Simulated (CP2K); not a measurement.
# NOF (nitrosyl fluoride) at revPBE-D3(BJ)/TZV2P-MOLOPT-PBE-GTH (core potential)

What is the energy change on altering one bond length of NOF (nitrosyl fluoride) at revPBE-D3(BJ)/TZV2P-MOLOPT-PBE-GTH (core potential)? 

The results are computed with CP2K 2026.2.

1 further run of the same task is left out (set aside as unsound or not needed).

**1. The structure to begin with**

NOF: 3 atoms, total charge 0, spin state singlet. SMILES: `O=NF`. The coordinates come from a PBE0-D4/def2-TZVP relaxation.

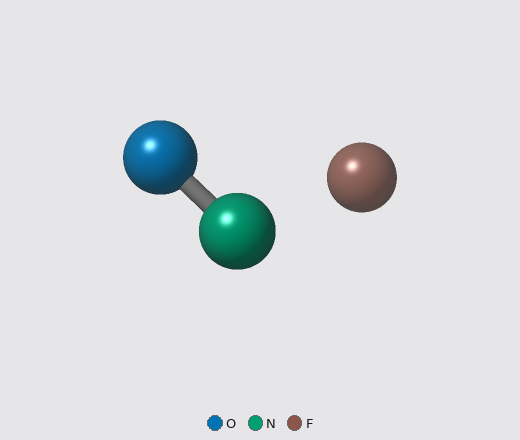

Viewed from a chosen angle; oxygen blue, nitrogen teal, fluorine brown.

**2. A single-point energy at revPBE-D3(BJ)/TZV2P-MOLOPT-PBE-GTH (core potential)**

File molecule.xyz:

```xyz
3

O      0.868350     0.242970     0.504740
N      0.148930    -0.482540     0.029910
F     -1.017290     0.239580    -0.534650
```

File calc.inp:

```
&GLOBAL
    PROJECT_NAME calc
    RUN_TYPE ENERGY
    PRINT_LEVEL MEDIUM
&END GLOBAL

&FORCE_EVAL
    METHOD Quickstep
    &DFT
        BASIS_SET_FILE_NAME BASIS_MOLOPT_UZH
        POTENTIAL_FILE_NAME POTENTIAL_UZH
        ! Quickstep
        &QS
            METHOD GPW
            EPS_DEFAULT 1.0E-10
        &END QS
        ! plane-wave cutoff in Ry
        &MGRID
            CUTOFF 400
            REL_CUTOFF 50
            NGRIDS 4
        &END MGRID
        &POISSON
            PERIODIC NONE
            POISSON_SOLVER MULTIPOLE
        &END POISSON
        &SCF
            SCF_GUESS ATOMIC
            EPS_SCF 1.0E-06
            MAX_SCF 100
            ADDED_MOS 3
            &DIAGONALIZATION
                ALGORITHM STANDARD
            &END DIAGONALIZATION
            &MIXING
                METHOD DIRECT_P_MIXING
                ALPHA 0.4
            &END MIXING
        &END SCF
        ! exchange and correlation
        &XC
            &XC_FUNCTIONAL
                &PBE
                    PARAMETRIZATION REVPBE
                &END PBE
            &END XC_FUNCTIONAL
            &VDW_POTENTIAL
                POTENTIAL_TYPE PAIR_POTENTIAL
                &PAIR_POTENTIAL
                    TYPE DFTD3(BJ)
                    PARAMETER_FILE_NAME dftd3.dat
                    REFERENCE_FUNCTIONAL revPBE
                    R_CUTOFF 15
                &END PAIR_POTENTIAL
            &END VDW_POTENTIAL
        &END XC
        ! extra output
        &PRINT
            &MOMENTS
                PERIODIC F
                REFERENCE COM
                MAX_MOMENT 1
            &END MOMENTS
            &MO ON
                ENERGIES T
                OCCUPATION_NUMBERS T
                NDIGITS 6
                &EACH
                    QS_SCF 0
                &END EACH
                ADD_LAST NUMERIC
            &END MO
            &HIRSHFELD OFF
            &END HIRSHFELD
        &END PRINT
    &END DFT
    ! atoms, cell and kinds
    &SUBSYS
        ! box in angstrom
        &CELL
            ABC 8.9 7.7 8
            PERIODIC NONE
        &END CELL
        &TOPOLOGY
            COORD_FILE_NAME molecule.xyz
            COORD_FILE_FORMAT XYZ
            &CENTER_COORDINATES
            &END CENTER_COORDINATES
        &END TOPOLOGY
        &KIND O
            BASIS_SET TZV2P-MOLOPT-PBE-GTH-q6
            POTENTIAL GTH-PBE-q6
        &END KIND
        &KIND N
            BASIS_SET TZV2P-MOLOPT-PBE-GTH-q5
            POTENTIAL GTH-PBE-q5
        &END KIND
        &KIND F
            BASIS_SET TZV2P-MOLOPT-PBE-GTH-q7
            POTENTIAL GTH-PBE-q7
        &END KIND
    &END SUBSYS
&END FORCE_EVAL
```

Launch:

```
$ OMP_NUM_THREADS=1 cp2k.psmp -i calc.inp -o calc.out
```

Standard output:

```text
CP2K| version string:                                       CP2K version 2026.2
 CP2K| Input file name                                                  calc.inp

 GLOBAL| Basis set file name                                    BASIS_MOLOPT_UZH
 GLOBAL| Potential file name                                       POTENTIAL_UZH
 GLOBAL| Coordinate file name                                       molecule.xyz
 GLOBAL| Method name                                                        CP2K
 GLOBAL| Project name                                                       calc
 GLOBAL| Run type                                                         ENERGY
 GLOBAL| FFT library                                                       FFTW3
 GLOBAL| Diagonalization library                                       ScaLAPACK
 GLOBAL| Global print level                                               MEDIUM
 GLOBAL| Total number of message passing processes                             1
 GLOBAL| Number of threads for this process                                    1
 GLOBAL| CPU model name                                                  UNKNOWN

 CELL| Volume [angstrom^3]:                                           548.240000
 CELL| Vector a [angstrom]:       8.900     0.000     0.000   |a| =     8.900000
 CELL| Vector b [angstrom]:       0.000     7.700     0.000   |b| =     7.700000
 CELL| Vector c [angstrom]:       0.000     0.000     8.000   |c| =     8.000000
 CELL| Angle (b,c), alpha [degree]:                                    90.000000
 CELL| Angle (a,c), beta  [degree]:                                    90.000000
 CELL| Angle (a,b), gamma [degree]:                                    90.000000
 CELL| Numerically orthorhombic:                                             YES
 CELL| Periodicity                                                          NONE

 GENERATE|  Preliminary Number of Bonds generated:                             0
 GENERATE|  Achieved consistency in connectivity generation.

 PW_GRID| Information for grid number                                          1
 PW_GRID| Cutoff [a.u.]                                                     40.2
 PW_GRID| spherical cutoff:                                                   NO
 PW_GRID|   Bounds   1              0      49                Points:          50
 PW_GRID|   Bounds   2              0      49                Points:          50
 PW_GRID|   Bounds   3              0      49                Points:          50
 PW_GRID| Volume element (a.u.^3)  0.2960E-01     Volume (a.u.^3)      3699.7070
 PW_GRID| Grid span                                                    HALFSPACE

 DFT| Spin restricted Kohn-Sham (RKS) calculation                            RKS
 DFT| Multiplicity                                                             1
 DFT| Number of spin states                                                    1
 DFT| Charge                                                                   0
 DFT| Self-interaction correction (SIC)                                       NO
 DFT| Cutoffs: density                                              1.000000E-10
 DFT|          gradient                                             1.000000E-10
 DFT|          tau                                                  1.000000E-10
 DFT|          cutoff_smoothing_range                               0.000000E+00
 DFT| XC density smoothing                                                  NONE
 DFT| XC derivatives                                                          PW

 FUNCTIONAL| PBE:

 vdW POTENTIAL|                                                   Pair Potential
 vdW POTENTIAL|          DFT-D3 (Version 3.1)
 vdW POTENTIAL|          Potential Form: S. Grimme et al, JCP 132: 154104 (2010)
 vdW POTENTIAL|          BJ Damping: S. Grimme et al, JCC 32: 1456 (2011)
 vdW POTENTIAL|          Cutoff Radius [Bohr]:                             28.35
 vdW POTENTIAL|          s6 Scaling Factor:                               1.0000
 vdW POTENTIAL|          a1 Damping Factor:                               0.5238
 vdW POTENTIAL|          s8 Scaling Factor:                               2.3550
 vdW POTENTIAL|          a2 Damping Factor:                               3.5016
 vdW POTENTIAL|          Cutoff for CN calculation:                   0.1000E-05

 QS| Method:                                                                 GPW
 QS| Density plane wave grid type                        NON-SPHERICAL FULLSPACE
 QS| Number of grid levels:                                                    4
 QS| Density cutoff [a.u.]:                                                200.0
 QS| Multi grid cutoff [a.u.]: 1) grid level                               200.0
 QS|                           2) grid level                                66.7
 QS|                           3) grid level                                22.2
 QS|                           4) grid level                                 7.4
 QS| Grid level progression factor:                                          3.0
 QS| Relative density cutoff [a.u.]:                                        25.0
 QS| Interaction thresholds: eps_pgf_orb:                                1.0E-05
 QS|                         eps_filter_matrix:                          0.0E+00
 QS|                         eps_core_charge:                            1.0E-12
 QS|                         eps_rho_gspace:                             1.0E-10
 QS|                         eps_rho_rspace:                             1.0E-10
 QS|                         eps_gvg_rspace:                             1.0E-05
 QS|                         eps_ppl:                                    1.0E-02
[... 137 lines left out ...]
  Step     Update method      Time    Convergence         Total energy    Change
[... 1 line left out ...]
  Decoupling Energy:                                               0.0000044793
[... 1 line left out ...]
  Decoupling Energy:                                               0.0000952325
[... 1 line left out ...]
  Decoupling Energy:                                               0.0000618149
[... 1 line left out ...]
  Decoupling Energy:                                               0.0001249414
[... 1 line left out ...]
  Decoupling Energy:                                               0.0000989651
[... 1 line left out ...]
  Decoupling Energy:                                               0.0001404845
[... 1 line left out ...]
  Decoupling Energy:                                               0.0001105134
[... 1 line left out ...]
  Decoupling Energy:                                               0.0001313837
[... 1 line left out ...]
  Decoupling Energy:                                               0.0001301167
[... 1 line left out ...]
  Decoupling Energy:                                               0.0001316624
[... 1 line left out ...]
  Decoupling Energy:                                               0.0001309676
[... 1 line left out ...]
  Decoupling Energy:                                               0.0001308741
[... 1 line left out ...]
  Decoupling Energy:                                               0.0001309408
[... 1 line left out ...]
  Decoupling Energy:                                               0.0001309226
[... 1 line left out ...]
  Decoupling Energy:                                               0.0001309262
[... 2 lines left out ...]
  *** SCF run converged in    15 steps ***

  Electronic density on regular grids:        -18.0000001239       -0.0000001239
  Core density on regular grids:               17.9999999996       -0.0000000004
  Total charge density on r-space grids:       -0.0000001243
  Total charge density g-space grids:          -0.0000001243

  Overlap energy of the core charge distribution:               0.00000018563082
  Self energy of the core charge distribution:               -130.74245817187713
  Core Hamiltonian energy:                                     36.96007017135949
  Hartree energy:                                              54.19892108879915
  Exchange-correlation energy:                                -10.58743172665781
  Dispersion energy:                                           -0.00213932950874

  Total energy:                                               -50.17303778225423

 MO| EIGENVALUES AND OCCUPATION NUMBERS
 MO|
 MO|  Index      Eigenvalue [a.u.]        Eigenvalue [eV]             Occupation
 MO|      1              -1.228580             -33.431348               2.000000
 MO|      2              -1.077175             -29.311423               2.000000
 MO|      3              -0.647185             -17.610799               2.000000
[... 8 lines of this table left out ...]
 MO|     12               0.127509               3.469699               0.000000
 MO| Sum:                                                              18.000000
 MO| E(Fermi):           -0.297116 a.u.         -8.084950 eV
 MO| Band gap:            0.134487 a.u.          3.659586 eV

 !-----------------------------------------------------------------------------!
                     Mulliken Population Analysis

 #  Atom  Element  Kind  Atomic population                           Net charge
       1     O        1          6.133612                             -0.133612
       2     N        2          4.615180                              0.384820
       3     F        3          7.251208                             -0.251208
 # Total charge                             18.000000                 -0.000000

 !-----------------------------------------------------------------------------!

 ELECTRIC/MAGNETIC MOMENTS
  Reference Point [Bohr]              8.42091078      7.56659954      7.52303557
  Charges
    Electronic=    -18.00000000    Core=    18.00000000    Total=    -0.00000000
  Dipoles are based on the traditional operator.
  Dipole moment [Debye]
    X=  0.1100706E+01 Y= -0.2925281E+00 Z=  0.5777209E+00  Total=      1.2770625

 ENERGY| Total FORCE_EVAL ( QS ) energy [hartree]            -50.173037782254227

 MEMORY| Estimated peak process memory [MiB]                                 520

 -------------------------------------------------------------------------------
 ----                             MULTIGRID INFO                            ----
 -------------------------------------------------------------------------------
 count for grid        1:          48586          cutoff [a.u.]          200.00
 count for grid        2:          15692          cutoff [a.u.]           66.67
 count for grid        3:           8225          cutoff [a.u.]           22.22
 count for grid        4:           1082          cutoff [a.u.]            7.41
 total gridlevel count  :          73585

 -------------------------------------------------------------------------------
 -                                                                             -
 -                                T I M I N G                                  -
 -                                                                             -
 -------------------------------------------------------------------------------
 SUBROUTINE                       CALLS  ASD         SELF TIME        TOTAL TIME
                                MAXIMUM       AVERAGE  MAXIMUM  AVERAGE  MAXIMUM
 CP2K                                 1  1.0    0.062    0.062   10.097   10.097
 qs_energies                          1  2.0    0.000    0.000    9.722    9.722
 scf_env_do_scf                       1  3.0    0.000    0.000    9.520    9.520
 scf_env_do_scf_inner_loop           15  4.0    0.001    0.001    9.520    9.520
 qs_ks_update_qs_env                 15  5.0    0.000    0.000    8.212    8.212
 rebuild_ks_matrix                   15  6.0    0.000    0.000    8.212    8.212
 qs_ks_build_kohn_sham_matrix        15  7.0    0.002    0.002    8.212    8.212
 qs_vxc_create                       15  8.0    0.000    0.000    6.542    6.542
 xc_vxc_pw_create                    15  9.0    0.076    0.076    6.542    6.542
 fft_wrap_pw1pw2                    261 10.3    0.004    0.004    5.130    5.130
 fft_wrap_pw1pw2_200                168 11.8    0.038    0.038    4.949    4.949
 xc_rho_set_and_dset_create          15 10.0    0.052    0.052    4.269    4.269
 fft3d_s                            262 12.3    3.105    3.105    3.115    3.115
 xc_functional_eval                  15 11.0    0.000    0.000    3.025    3.025
 pbe_lda_eval                        15 12.0    3.025    3.025    3.025    3.025
 -------------------------------------------------------------------------------

 -------------------------------------------------------------------------------
```

Wall time 11 s (1 thread of Arm Neoverse V1, shared host); peak memory 0.51 GiB.

(Part 1 of 2 ends here.)
